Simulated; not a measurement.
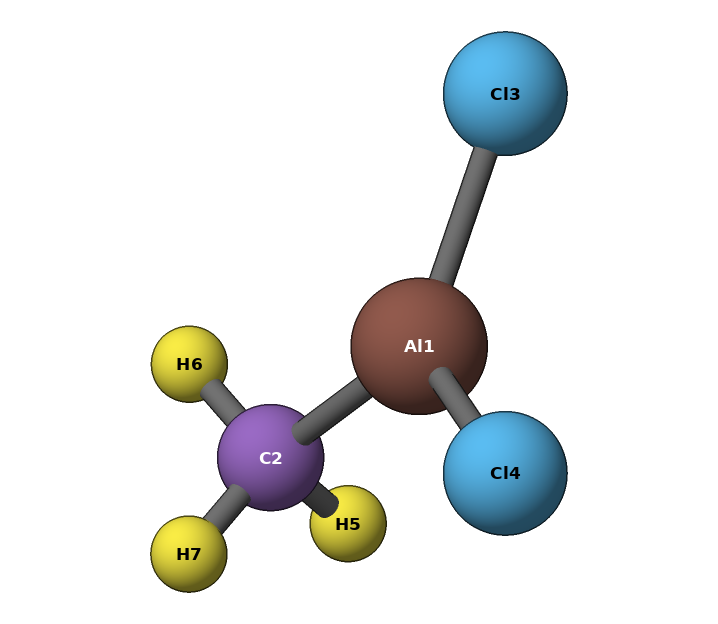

The questions are on Mulliken charges. Computed geometry: PBE0-D4/def2-TZVP optimisation. Properties computed with RKS PBE0-D4/def2-TZVP.

### Which atom carries the highest charge (most positive or least negative)?

Al1 (0.61 e).

### And the lowest?

C2 (−0.59 e).

Give the Mulliken charges atom by atom.

```tsv
atom	value (e)
Al1	0.61
C2	−0.59
Cl3	−0.24
Cl4	−0.24
H5	0.15
H6	0.16
H7	0.16
```

Mulliken values depend strongly on the basis set and can even reverse the polarity of a bond.

Timing: the PBE0-D4/def2-TZVP vibrational analysis behind this (7 atoms in its input) took 59 s on 4 threads of Arm Neoverse V1. The host was shared, so the time is rough. The program was a development build.
